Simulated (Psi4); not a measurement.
**C2H3Al: single-point calculation**

C2H3Al, multiplicity 3, computed with wB97X-V/def2-TZVP, UKS (Psi4 1.11).

The run did not end well. The geometry is that of the parent species in another charge or spin state. The geometry comes from this level: PBE0-D4/def2-TZVP.

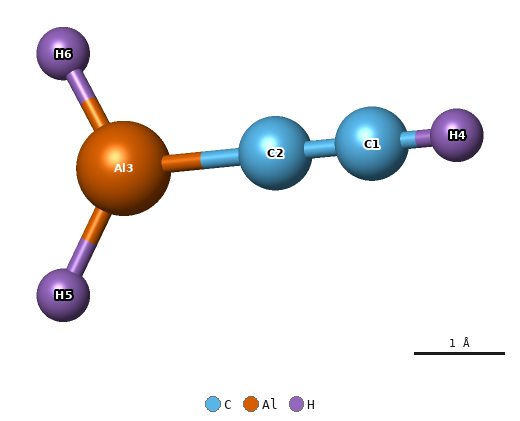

The structure (ball-and-stick view, seen at a tilt; atoms are numbered from 1 in the order of the input). Sticks mark near contacts. Bond lengths as drawn: Al–C 1.91 Å, Al–H 1.58 Å, C–C 1.21 Å and C–H 1.07 Å.

### Input (calc.dat)
```
memory 2.2 GB

molecule m {
  0 3
  C     -1.49817487    -3.09461550    -0.56332736
  C     -0.50285612    -1.06618348    -0.20068891
  Al     1.06731732     2.12443011     0.36849659
  H     -2.37538574    -4.88135155    -0.88325799
  H      2.56379143     3.41038874    -1.87177373
  H      0.82505443     3.38638922     3.06324605
  units au
  symmetry c1
}

set basis def2-TZVP
set reference uks
set puream true
set e_convergence 1e-09
set d_convergence 1e-08
set scf_type pk
set dft_radial_points 99
set dft_spherical_points 590
set maxiter 100

energy('wb97x-v')
```

Launched with:
```bash
psi4 calc.dat calc.out -n 1
```

### Log
```
Psi4 1.11 release

   => Loading Basis Set <=

    Name: DEF2-TZVP
    Role: ORBITAL
    Keyword: BASIS

         ---------------------------------------------------------
                                   SCF
                              UKS Reference
                        1 Threads,   2098 MiB Core
         ---------------------------------------------------------

  ==> Geometry <==

    Molecular point group: c1
    Full point group: C1

    Geometry (in Bohr), charge = 0, multiplicity = 3:

       Center              X                  Y                   Z               Mass
    ------------   -----------------  -----------------  -----------------  -----------------
         C           -1.605699738553    -3.267214656350    -0.583418750511    12.000000000000
         C           -0.610380988553    -1.238782636350    -0.220780300511    12.000000000000
         AL           0.959792451447     1.951830953650     0.348405199489    26.981538530000
         H           -2.482910608553    -5.053950706350    -0.903349380511     1.007825032230
         H            2.456266561447     3.237789583650    -1.891865120511     1.007825032230
         H            0.717529561447     3.213790063650     3.043154659489     1.007825032230

  Running in c1 symmetry.

  Rotational constants: A =      4.36348  B =      0.15968  C =      0.15404 [cm^-1]
  Rotational constants: A = 130813.91869  B =   4787.01845  C =   4618.02634 [MHz]
  Nuclear repulsion =   69.410462205534472

  Charge       = 0
  Multiplicity = 3
  Electrons    = 28
  Nalpha       = 15
  Nbeta        = 13

  ==> Algorithm <==

  SCF Algorithm Type is PK.
  DIIS enabled.
  MOM disabled.
  Fractional occupation disabled.
  Guess Type is SAD.
  Energy threshold   = 1.00e-09
  Density threshold  = 1.00e-08
  Integral threshold = 1.00e-12

  ==> Primary Basis <==

  Basis Set: DEF2-TZVP
    Blend: DEF2-TZVP
    Number of shells: 47
    Number of basis functions: 117
    Number of Cartesian functions: 132
    Spherical Harmonics?: true
    Max angular momentum: 3

  ==> DFT Potential <==

   => LibXC <=

    Version 7.1.2

   => Composite Functional: WB97X-V <=

    wB97X-V Hyb-GGA Exchange-Correlation Functional

    Deriv               =              1
    GGA                 =           TRUE
    Meta                =          FALSE

    Exchange Hybrid     =           TRUE
    MP2 Hybrid          =          FALSE

   => Exchange-Correlation Functionals <=

    1.0000   wB97X-V range-separated functional

   => Exact (HF) Exchange <=

    0.8330            HF,LR [omega = 0.3000]
    0.1670               HF

   => LibXC Density Thresholds  <==

    XC_HYB_GGA_XC_WB97X_V:  1.00E-14

   => VV10 Non-Local Parameters <=

    VV10 B              =     6.0000E+00
    VV10 C              =     1.0000E-02

   => Molecular Quadrature <=

    Radial Scheme          =       TREUTLER
    Pruning Scheme         =           NONE
    Nuclear Scheme         =       TREUTLER

    Blocking Scheme        =         OCTREE
    BS radius alpha        =              1
    Pruning alpha          =              1
    Radial Points          =             99
    Spherical Points       =            590
    Total Points           =         336031
    Total Blocks           =           2454
    Max Points             =            256
    Max Functions          =            115
    Weights Tolerance      =       1.00E-15

  ==> Integral Setup <==

  Using in-core PK algorithm.
   Calculation information:
      Number of atoms:                   6
      Number of AO shells:              47
      Number of primitives:             85
      Number of atomic orbitals:       132
      Number of basis functions:       117

      Integral cutoff                 1.00e-12
      Number of threads:                 1

  Performing in-core PK
  Using 71487468 doubles for integral storage.
  We computed 565212 shell quartets total.
  Whereas there are 636756 unique shell quartets.

  Computing range-separated integrals for PK
  We computed 565212 wK shell quartets total.
  Whereas there are 636756 wK unique shell quartets.

  ==> DiskJK: Disk-Based J/K Matrices <==

    J tasked:                  Yes
    K tasked:                  Yes
    wK tasked:                 Yes
    Omega:               3.000E-01
    Memory [MiB]:             1429
    Schwarz Cutoff:          1E-12

  Cached 14.3% of DFT collocation blocks in 0.131 [GiB].

  Minimum eigenvalue in the overlap matrix is 2.4642263390E-05.
  Reciprocal condition number of the overlap matrix is 4.0737343659E-06.
    Using symmetric orthogonalization.

  ==> Pre-Iterations <==

  SCF Guess: Superposition of Atomic Densities via on-the-fly atomic UHF (no occupation information).

   -------------------------
    Irrep   Nso     Nmo
   -------------------------
     A        117     117
   -------------------------
    Total     117     117
   -------------------------

  ==> Iterations <==

                        Total Energy        Delta E     RMS |[F,P]|

   @UKS iter SAD:  -319.19445910107680   -3.19194e+02   0.00000e+00
   @UKS iter   1:  -319.81241317407063   -6.17954e-01   6.03665e-03 ADIIS/DIIS
   @UKS iter   2:  -319.50174318481248    3.10670e-01   8.05082e-03 ADIIS/DIIS
   @UKS iter   3:  -320.13398011224376   -6.32237e-01   7.06806e-04 ADIIS/DIIS
   @UKS iter   4:  -320.14132560935712   -7.34550e-03   6.95774e-04 ADIIS/DIIS
   @UKS iter   5:  -320.14573225497571   -4.40665e-03   3.52800e-04 ADIIS/DIIS
   @UKS iter   6:  -320.14735611752297   -1.62386e-03   2.24560e-04 ADIIS/DIIS
   @UKS iter   7:  -320.14880769461797   -1.45158e-03   1.13391e-04 ADIIS/DIIS
   @UKS iter   8:  -320.14943954537654   -6.31851e-04   9.98510e-05 DIIS
   @UKS iter   9:  -320.15005504882276   -6.15503e-04   9.66406e-05 DIIS
[... 81 lines of further cycles ...]
   @UKS iter  91:  -320.14675851596905   -1.42081e-03   5.93467e-05 DIIS
   @UKS iter  92:  -320.14570373229793    1.05478e-03   5.84159e-05 DIIS
   @UKS iter  93:  -320.13964500301205    6.05873e-03   3.30405e-04 ADIIS/DIIS
   @UKS iter  94:  -320.13820798559965    1.43702e-03   4.07716e-04 ADIIS/DIIS
   @UKS iter  95:  -320.13786337194790    3.44614e-04   4.22928e-04 ADIIS/DIIS
   @UKS iter  96:  -320.14045352359125   -2.59015e-03   2.80829e-04 ADIIS/DIIS
   @UKS iter  97:  -320.14057224823489   -1.18725e-04   2.78261e-04 ADIIS/DIIS
   @UKS iter  98:  -320.14119357849796   -6.21330e-04   2.39724e-04 ADIIS/DIIS
   @UKS iter  99:  -320.14116843989444    2.51386e-05   2.35357e-04 ADIIS/DIIS
   @UKS iter 100:  -320.14240097201713   -1.23253e-03   1.74169e-04 ADIIS/DIIS

PsiException: Could not converge SCF iterations in 100 iterations.

  Failed to converge.

psi4.driver.p4util.exceptions.SCFConvergenceError: Could not converge SCF iterations in 100 iterations.

Printing out the relevant lines from the Psithon --> Python processed input file:
    core.set_global_option("D_CONVERGENCE", 1e-08)
    core.set_global_option("SCF_TYPE", "pk")
    core.set_global_option("DFT_RADIAL_POINTS", 99)
    core.set_global_option("DFT_SPHERICAL_POINTS", 590)
    core.set_global_option("MAXITER", 100)
--> energy('wb97x-v')

!-------------------------------------------------------!
!                                                       !
!  Could not converge SCF iterations in 100 iterations. !
!                                                       !
!-------------------------------------------------------!

    Psi4 run time: 0:07:56.50
```

### Outcome

- outcome: not converged
- hardware: 1 thread of Intel Xeon (Granite Rapids), 32 GiB of memory available, shared host
- wall time: 8 min
- peak memory: 0.92 GiB

### What went wrong

The run did not converge: “Could not converge SCF iterations in 100 iterations.” Its last values are not results.
